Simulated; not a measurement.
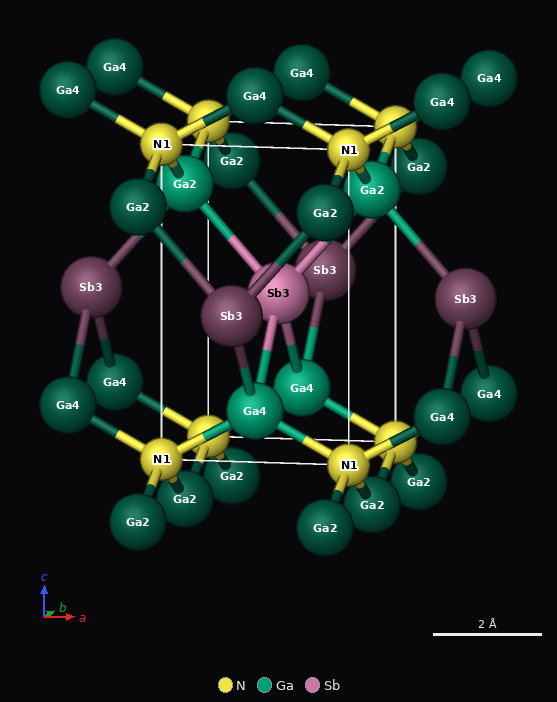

**Figure 1.** The input geometry (ball-and-stick view of the cell of the calculation, seen slightly off an axis; neighbours outside the cell are drawn fainter; atoms are numbered from 1 in the order of the input). Near neighbours in the crystal (not all of them lie inside the picture): N has 4 Ga at 2.03 Å; Ga has 2 N at 2.03 Å and 2 Sb at 2.68 Å; Sb has 4 Ga at 2.68 Å.

Wannier-function calculation, with input and output: Ga₂SbN

System: Ga₂SbN (P-4m2, 4 atoms in the cell).
Method: maximally localised Wannier functions of PBE bands, plane waves, PAW, no spin polarisation.

The structure was built on a prototype by a generator; it need not be a known phase. The geometry comes from this level: r2SCAN. It belongs to a series of runs on one base structure; here: all s p, disentangled. Figures and captions count atoms from 1; the log counts them from 0 in places.

Output:
```
scf.n_extra_bands = 16 over 23 filled bands (N_el = 46.0): the run solves 39 bands
Engine: dft, x86_64-unknown-linux-gnu
Pseudopotentials: kind: paw
Pseudopotential: N, paw, valence charge 5, recommended cutoff 420 eV (normal), N.paw
Pseudopotential: Ga, paw, valence charge 13, recommended cutoff 420 eV (normal), Ga.paw
Pseudopotential: Sb, paw, valence charge 15, recommended cutoff 420 eV (normal), Sb.paw
Functional definition: PBE
  parameter kappa = 0.804
  parameter beta = 0.06672455060314922
  exchange = pbe_x(kappa = kappa, mu = beta*pi^2/3)
  correlation = pbe_c(beta = beta)
Crystal: 4 atoms, lattice volume = 75.528 Å³
Basis set: ecut = 420 eV, 1487 PW (Γ)
Bands: 39, of which v1, the nominal top of the filled ones, is band 23 counted from 1 (22 counted from 0)
Symmetry: 8 space group operations
Space group: P-4m2 (ITA 115), of the structure as read, at distance tolerance 4.2e-5 Å
k-points: 30 of 144 (time reversal used)
Non-local potential: N, projectors of the file, l = 0: 2, l = 1: 2, l = 2: 1
Non-local potential: Ga, projectors of the file, l = 0: 2, l = 1: 2, l = 2: 3, l = 3: 1
Non-local potential: Sb, projectors of the file, l = 0: 2, l = 1: 2, l = 2: 2, l = 3: 2
PAW form: soft (Blöchl's): semilocal exchange-correlation on the pseudo side does not see the compensation charge
PAW one-centre angular grid: N, 110 points (default); XC on 64 Gauss nodes
PAW one-centre angular grid: Ga, 590 points (default); XC on 64 Gauss nodes
PAW one-centre angular grid: Sb, 590 points (default); XC on 64 Gauss nodes
Initial density: superposition of atomic densities (neutral atoms: chi_scale 0, normalization atom), corrected by the library's trained network
Initial wavefunctions: pseudopotential atomic-orbital guess
Functional: x = pbe(κ = 0.804, μ = 0.2195149727645171), c = pbe(β = 0.06672455060314922)
SCF iter   1: F=—  HF=-14433.960388 eV  |F-HF|=—  |Δ(HF+E_count)|=         —  Δρ=3.46e-3  dr2=9.79e-3  ethr=1.77e-3  ⟨swp⟩=6.0  Hψ=5564  notcnv=0  defer=130
preconditioner: auto → Resta (q_TF=auto, 2.512 Å⁻¹)  ε∞=2.7  [insulator: Δε(μ)=0.079 eV  Ē_g=19.793 eV  σ=0.020 eV  W_gap=0.60  n_scr=20 (ndim 8)  ℏωp=25.6 eV  f_vac=0.008  D(μ)=1.18/eV (n_scr^D=2)  ε∞_Penn≈2.7]
SCF iter   2: F=—  HF=-14433.958714 eV  |F-HF|=—  |Δ(HF+E_count)|=   1.67e-3  Δρ=1.67e-3  dr2=2.01e-3  ethr=2.13e-5  ⟨swp⟩=2.9  Hψ=2223  notcnv=0  defer=280
SCF iter   3: F=—  HF=-14433.958876 eV  |F-HF|=—  |Δ(HF+E_count)|=   1.62e-4  Δρ=4.15e-4  dr2=9.16e-5  ethr=4.37e-6  ⟨swp⟩=2.7  Hψ=1636  notcnv=0  defer=280
SCF iter   4: F=—  HF=-14433.958891 eV  |F-HF|=—  |Δ(HF+E_count)|=   1.48e-5  Δρ=1.44e-4  dr2=1.44e-5  ethr=1.99e-7  ⟨swp⟩=2.0  Hψ=1560  notcnv=0  defer=280
SCF iter   5: F=—  HF=-14433.958901 eV  |F-HF|=—  |Δ(HF+E_count)|=   1.08e-5  Δρ=6.95e-5  dr2=2.35e-6  ethr=3.13e-8  ⟨swp⟩=2.0  Hψ=1569  notcnv=0  defer=280
SCF iter   6: F=—  HF=-14433.958900 eV  |F-HF|=—  |Δ(HF+E_count)|=   1.75e-6  Δρ=2.22e-5  dr2=3.48e-7  ethr=5.11e-9  ⟨swp⟩=2.0  Hψ=1427  notcnv=0  defer=280
SCF iter   7: F=-14433.958900 eV  HF=-14433.958900 eV  |F-HF|=6.94e-9  |Δ(HF+E_count)|=   2.57e-7  Δρ=5.16e-6  dr2=1.76e-8  ethr=2.17e-10  ⟨swp⟩=11.5  Hψ=5840  notcnv=0
SCF 1 converged in 7 iterations: F = -14433.958900 eV  dr2 = 1.76e-8
  greatest PAW one-centre occupation: 0.996 electrons in one spin orbital (limit 2), on the Sb atom at site 2 (counted from 0), in its partial waves of l = 2
```

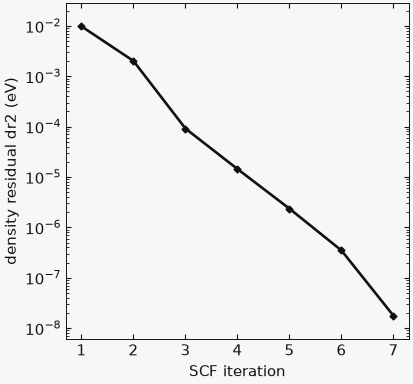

**Figure 2.** Convergence of the self-consistent field: density residual dr2 against the SCF iteration. The residual falls at every step.

```
NSCF: frozen V_eff on 93 k-points
NSCF: frozen V_eff on 33 k-points
the Wannier pass solved 33 of the 144 points of its mesh, and has the states at the others by symmetry: states obtained by the crystal's operations at points that were solved too leave a residual of 3.81e-13 eV (read by the count's bands and the next), within 6.67e-6 eV
NSCF: frozen V_eff on 33 k-points
the Wannier pass solved 33 of the 144 points of its mesh, and has the states at the others by symmetry: states obtained by the crystal's operations at points that were solved too leave a residual of 4.27e-13 eV (read by the count's bands and the next), within 6.67e-6 eV
SCF converged after 7 iterations
Free energy (F): -14433.958900 eV
Harris-Foulkes:  -14433.958900 eV  (|F-HF|=6.94e-9)
Internal energy: -14433.957336 eV  (E = F + TS)
E sigma→0 (E₀):  -14433.958118 eV
Entropy (-TS):   -0.001564 eV (-0.391 meV/atom)
Fermi energy:    10.002768 eV
--- Per-component energies (eV) ---
  E_band       = -247.081018
  E_kinetic    = 566.506969
  E_local      = -5670.277598  (includes V_loc(G=0)·N_el)
  E_nonlocal   = 1260.559776
  E_hartree    = 2611.955595
  E_xc         = -335.665015
  E_vxc        = -287.343899  (∫ρ·V_xc dr)
  E_paw        = -8682.643365  (= ΣΔE_a)
  E_vpaw       = -1340.434179  (= ΣTr[D̂ρ^β])
  E_aug_tail   = -0.000103  (compensation charges beyond the density's cutoff)
  E_ewald      = -4184.393595
  E_smearing   = -0.001564  (= −TS)
  E_closure    = 0.000000  (closes the sum)
  Σ components = -14433.958900   (vs F -14433.958900, Δ=0.00e0)
--- Band table (eV; the first three rows and the last of 30) ---
  k-point 0: bands = ["-19.2677", "-19.2392", "-19.2392", "-19.2355", "-19.2235", "-6.9055", "-5.6233", "-5.6233", "-5.5912", "-5.5626", "-5.5172", "-5.4959", "-5.4895", "-5.4895", "-5.4248", "-4.8979", "-1.1914", "2.1159", "5.5484", "5.5484", "7.4335", "8.2589", "10.6814", "10.6814", "12.2552", "13.3427", "14.8399", "14.8399", "14.9800", "16.4610", "18.4933", "18.4933", "19.0193", "19.1205", "19.5052", "23.6566", "23.9544", "24.1070", "24.1070"]
  k-point 1: bands = ["-19.2677", "-19.2392", "-19.2392", "-19.2355", "-19.2235", "-6.9004", "-5.6199", "-5.6199", "-5.5895", "-5.5709", "-5.5156", "-5.4960", "-5.4936", "-5.4936", "-5.4246", "-4.8399", "-1.5219", "2.8002", "5.5871", "5.5871", "6.3107", "9.2608", "10.4623", "10.4623", "12.0866", "13.3993", "14.7564", "15.2335", "15.2335", "15.9689", "18.2488", "18.4692", "18.4801", "18.4801", "22.5758", "23.7628", "23.7628", "23.8378", "24.6751"]
  k-point 2: bands = ["-19.2677", "-19.2392", "-19.2392", "-19.2354", "-19.2235", "-6.8953", "-5.6162", "-5.6162", "-5.5880", "-5.5775", "-5.5151", "-5.4980", "-5.4980", "-5.4962", "-5.4244", "-4.7769", "-1.8030", "3.7348", "5.2694", "5.6271", "5.6271", "10.0911", "10.2640", "10.2640", "11.5298", "13.8155", "14.7019", "14.9925", "15.6348", "15.6348", "17.6432", "18.4426", "18.4426", "19.4069", "23.7259", "23.7259", "23.8401", "24.1807", "24.6086"]
  k-point 29: bands = ["-19.2506", "-19.2506", "-19.2444", "-19.2156", "-19.2078", "-6.5995", "-5.6532", "-5.5873", "-5.5793", "-5.5793", "-5.4933", "-5.4933", "-5.4439", "-5.4439", "-5.4256", "-3.9026", "1.4646", "2.4934", "2.4934", "5.4761", "5.6355", "5.6355", "5.7169", "12.1060", "12.1060", "12.6383", "13.2728", "14.1659", "14.4767", "16.5461", "16.5461", "17.8877", "17.8877", "22.2312", "24.7314", "27.4169", "27.4169", "27.8164", "27.8350"]
Wannier search: line search 1 of at most 3000: gauge-dependent spread (as the search counts it) 10.4160974 Å², largest recent change 4.1e0 Å² and fall left 1.1e-2 Å² against conv_tol 1.0e-8 Å², 0 stops escaped
```

File rho_z.tsv:
```
# z_ang	rho[e/angstrom^3]
# format = dft-planar-average/11
# lattice	3.579613637	0.000000000	0.000000000
# lattice	0.000000000	3.579613637	0.000000000
# lattice	0.000000000	0.000000000	5.894373051
# sites	4
# site	7	0.000000000	0.000000000	0.000000000
# site	31	0.000000000	1.789806818	4.936481587
# site	51	1.789806818	1.789806818	2.947186526
# site	31	1.789806818	0.000000000	0.957891464
0.000000	5.076148e-1
0.147359	5.019119e-1
0.294719	4.842810e-1
0.442078	4.909908e-1
0.589437	6.327315e-1
0.736797	9.932629e-1
0.884156	1.370423e0
1.031515	1.348325e0
1.178875	9.226235e-1
1.326234	5.018874e-1
1.473593	2.870633e-1
1.620953	2.103792e-1
1.768312	1.883350e-1
1.915671	1.910246e-1
2.063031	2.125692e-1
2.210390	2.588203e-1
2.357749	3.532929e-1
2.505109	5.319964e-1
2.652468	7.974533e-1
2.799827	1.061831e0
2.947187	1.175699e0
3.094546	1.061831e0
3.241905	7.974533e-1
3.389265	5.319964e-1
3.536624	3.532929e-1
3.683983	2.588203e-1
3.831342	2.125692e-1
3.978702	1.910246e-1
4.126061	1.883350e-1
4.273420	2.103792e-1
4.420780	2.870633e-1
4.568139	5.018874e-1
4.715498	9.226235e-1
4.862858	1.348325e0
5.010217	1.370423e0
5.157576	9.932629e-1
5.304936	6.327315e-1
5.452295	4.909908e-1
5.599654	4.842810e-1
5.747014	5.019119e-1
```

File v_z.tsv:
```
# z_ang	v_es[eV]	v_tot[eV]
# format = dft-planar-average/11
# xc	pbe
# density_cutoff_ev	1680
# datasets	N=:simpson_from_first_knot:soft	Ga=:simpson_from_first_knot:soft	Sb=:simpson_from_first_knot:soft
# lattice	3.579613637	0.000000000	0.000000000
# lattice	0.000000000	3.579613637	0.000000000
# lattice	0.000000000	0.000000000	5.894373051
# sites	4
# site	7	0.000000000	0.000000000	0.000000000
# site	31	0.000000000	1.789806818	4.936481587
# site	51	1.789806818	1.789806818	2.947186526
# site	31	1.789806818	0.000000000	0.957891464
0.000000	2.839707e0	-8.123325e0
0.147359	2.900449e0	-8.057863e0
0.294719	3.281985e0	-7.650705e0
0.442078	4.019859e0	-6.852282e0
0.589437	4.807327e0	-5.915336e0
0.736797	5.265018e0	-5.225372e0
0.884156	5.389481e0	-4.837277e0
1.031515	5.537305e0	-4.411083e0
1.178875	5.822628e0	-3.814981e0
1.326234	6.278590e0	-3.021795e0
1.473593	6.913114e0	-2.060409e0
1.620953	7.673869e0	-1.061654e0
1.768312	8.351673e0	-3.084046e-1
1.915671	8.468072e0	-2.858204e-1
2.063031	7.775278e0	-1.220179e0
2.210390	6.638605e0	-2.711447e0
2.357749	5.472352e0	-4.334208e0
2.505109	4.499677e0	-5.799838e0
2.652468	3.801288e0	-6.923695e0
2.799827	3.388962e0	-7.614393e0
2.947187	3.253240e0	-7.846989e0
3.094546	3.388962e0	-7.614393e0
3.241905	3.801288e0	-6.923695e0
3.389265	4.499677e0	-5.799838e0
3.536624	5.472352e0	-4.334208e0
3.683983	6.638605e0	-2.711447e0
3.831342	7.775278e0	-1.220179e0
3.978702	8.468072e0	-2.858204e-1
4.126061	8.351673e0	-3.084046e-1
4.273420	7.673869e0	-1.061654e0
4.420780	6.913114e0	-2.060409e0
4.568139	6.278590e0	-3.021795e0
4.715498	5.822628e0	-3.814981e0
4.862858	5.537305e0	-4.411083e0
5.010217	5.389481e0	-4.837277e0
5.157576	5.265018e0	-5.225372e0
5.304936	4.807327e0	-5.915336e0
5.452295	4.019859e0	-6.852282e0
5.599654	3.281985e0	-7.650705e0
5.747014	2.900449e0	-8.057863e0
```

File wannier.spreads.toml:
```
omega_i_ang2 = 20.76174900376293
omega_d_ang2 = 0.06850492776990708
omega_od_ang2 = 3.352565145322844
omega_total_ang2 = 24.18281907685568
least_projectability = 0.6804742850346258
b_vectors_match_mmn = true
n_iter = 44
converged = true
rejected_fitted_steps = 1
dis_converged = true
dis_n_iter = 359
dis_n_moved = 0
dis_level_miss = 0.0070115878033232

[[wannier]]
r = [0.000011428867849519678, 0.29174525627903775, -0.20461231850732983]
spread = 0.7639834633483429

[[wannier]]
r = [-0.000012479752282120822, -0.2917468047956441, -0.20460984925157127]
spread = 0.7639835159188683

[[wannier]]
r = [0.29174558336620887, -0.000011176950677685633, 0.2046115859323765]
spread = 0.7639838244306879

[[wannier]]
r = [-0.2917445428277253, 0.000012730371037288174, 0.20461060235727158]
spread = 0.7639856441519298

[[wannier]]
r = [1.7898069592485306, 0.6485619473312066, 0.5897461792048154]
spread = 1.7415386460528568

[[wannier]]
r = [-0.6485623924550465, 1.7898066116315163, 5.304626146481929]
spread = 1.7415387518746606

[[wannier]]
r = [1.7898066335042615, -0.6485623410571457, 0.5897469539519189]
spread = 1.7415388565607905

[[wannier]]
r = [0.6485619769968309, 1.7898070464958007, 5.304626812268896]
spread = 1.74153885867862

[[wannier]]
r = [2.4041884198356285, -0.00000012632483994409552, 1.542181104756997]
spread = 1.7518846161936885

[[wannier]]
r = [-0.00000019414163911452783, 2.4041883647501074, 4.352191919313792]
spread = 1.7518848121724027

[[wannier]]
r = [1.175425249852472, 0.00000046571747104342283, 1.5421809900796504]
spread = 1.7518851323848654

[[wannier]]
r = [0.0000005959957103195481, 1.175425240607967, 4.352192111124964]
spread = 1.7518853509431445

[[wannier]]
r = [1.7898070543458573, 1.1282619584320501, 3.3594472845240433]
spread = 1.7882964749373738

[[wannier]]
r = [2.4513510604655417, 1.789807105394716, 2.5349253914177776]
spread = 1.788296724979217

[[wannier]]
r = [1.7898069287014122, 2.451351221045105, 3.3594474271537953]
spread = 1.7882969809373002

[[wannier]]
r = [1.1282621611531374, 1.7898069773845438, 2.5349259806213915]
spread = 1.7882974232906186

[[curvature_check]]
after_line_search = 15
omega_tilde_before_ang2 = 8.518925338627112
krylov_steps = 108
lowest_ritz_value_ang2 = -1.9416448183041979
residual_ang2 = 1.8101749239480164e-16
settled = true
first_negative_step = 3
curvature_along_ang2 = -1.8631095362965575
angle_rad = 1.2149871673199681
omega_tilde_after_ang2 = 5.759127816497811
outcome = "escaped"

[[curvature_check]]
after_line_search = 44
omega_tilde_before_ang2 = 3.4210700730927512
krylov_steps = 40
lowest_ritz_value_ang2 = 0.01287794506896751
residual_ang2 = 6.117747156347327e-11
settled = true
outcome = "no-negative-curvature"
```

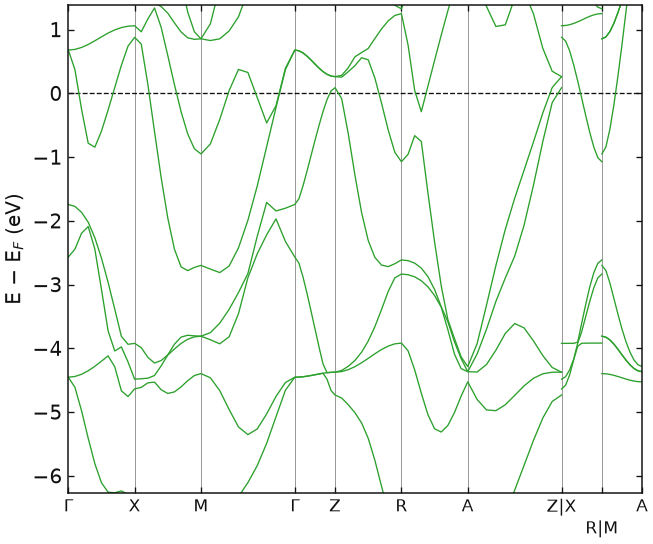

**Figure 3.** Band structure along Γ–X–M–Γ–Z–R–A–Z|X–R|M–A, with energies from the Fermi level. Bands cross the Fermi level: a metal at this level of theory.

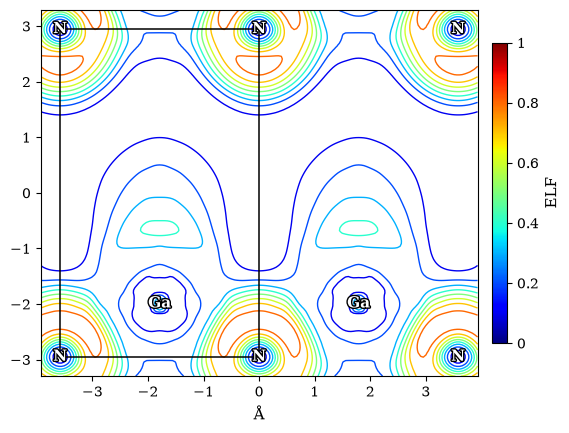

**Figure 4.** Electron localisation function on the (010) plane of the conventional cell. The section cuts through N and Ga sites. Ga–N (2.03 Å): the ELF is about 0.45 at the midpoint. Core electrons are frozen (PAW), so the fields are smoothed inside the atomic spheres.

This output came from the following input.

Input file:
```yaml
crystal:
  lattice:
    - [3.5796136366, 0.0, 0.0]
    - [0.0, 3.5796136366, 0.0]
    - [0.0, 0.0, 5.8943730514]
  atoms:
    - { symbol: "N", position: [0.0, 0.0, 0.0] }
    - { symbol: Ga, position: [0.0, 0.5, 0.837490526] }
    - { symbol: Sb, position: [0.5, 0.5, 0.5] }
    - { symbol: Ga, position: [0.5, 0.0, 0.162509474] }
kpoints:
  mp_grid: { grid: [6, 6, 4] }
  band_path:
    path:
      - [[0.0, 0.0, 0.0], [2.385654540502e-52, 0.5, 8.138471681933e-68], [0.5, 0.5, 9.571329548317e-33], [0.0, 0.0, 0.0], [1.600896419099e-49, -1.039111149405e-84, 0.5], [1.600896419099e-49, 0.5, 0.5], [0.5, 0.5, 0.5], [1.600896419099e-49, -1.039111149405e-84, 0.5]]
      - [[2.385654540502e-52, 0.5, 8.138471681933e-68], [1.600896419099e-49, 0.5, 0.5]]
      - [[0.5, 0.5, 9.571329548317e-33], [0.5, 0.5, 0.5]]
    npoints: 10
hamiltonian:
  xc: pbe
scf:
  occupations: { method: fermi_dirac, width: 0.02 }
  n_extra_bands: 16
output:
  forces: false
  stress: false
  eigenvalues: true
  wannier:
    kmesh: [6, 6, 4]
    projections:
      - { species: "N", l: s, shell: 2 }
      - { species: "N", l: p, shell: 2 }
      - { species: Sb, l: s, shell: 5 }
      - { species: Sb, l: p, shell: 5 }
      - { species: Ga, l: s, shell: 4 }
      - { species: Ga, l: p, shell: 4 }
    minimise: true
    write_hr: true
    conv_tol: 1.0e-08
    max_iter: 3000
    disentanglement: { window: [-15.12, 26.88], frozen_window: [2.88, 12.38] }
  write_density: true
  write_potential: true
  elf: true
  volumetric_format: npy
```

File wannier.win:
```
! dft wannier90 interface
! projections by site (counted from 0) and shell: 0 2S, 0 2P, 2 5S, 2 5P, 1 4S, 3 4S, 1 4P, 3 4P
! states of the run's bands (counted from 1): 1-6, 15-43
num_bands = 35
num_wann  = 16
num_iter  = 2000
conv_tol = 1e-8
conv_window = 5
dis_win_min = -15.12
dis_win_max = 26.88
dis_froz_min = 2.88
dis_froz_max = 12.38
dis_num_iter = 10000
guiding_centres = true
write_hr = true

begin unit_cell_cart
Ang
             3.5796136366                      0.0                      0.0
                      0.0             3.5796136366                      0.0
                      0.0                      0.0             5.8943730514
end unit_cell_cart

begin atoms_frac
N                        0.0                      0.0                      0.0
Ga                       0.0                      0.5              0.837490526
Sb                       0.5                      0.5                      0.5
Ga                       0.5                      0.0              0.162509474
end atoms_frac

mp_grid = 6 6 4
```

Launched with:
```bash
dft run input.yaml --threads 4 --pin off --max-ram 3686MiB --backend cpu --events-out ev --progress --plain --runs-dir out
```

Key numbers:

```tsv
quantity	value
outcome	converged
space group (tolerance 0.01 Å)	P-4m2 (115)
electrons treated	46
free energy	−14433.9589 eV
total spread of the Wannier functions	24.183 Å²
Fermi energy	10.003 eV
band gap	none (metallic)
hardware	4 threads of Intel Xeon (Sapphire Rapids), 16 GiB of memory available, shared host
wall time	9.1 s (CPU time 32 s)
peak memory	0.62 GiB
```
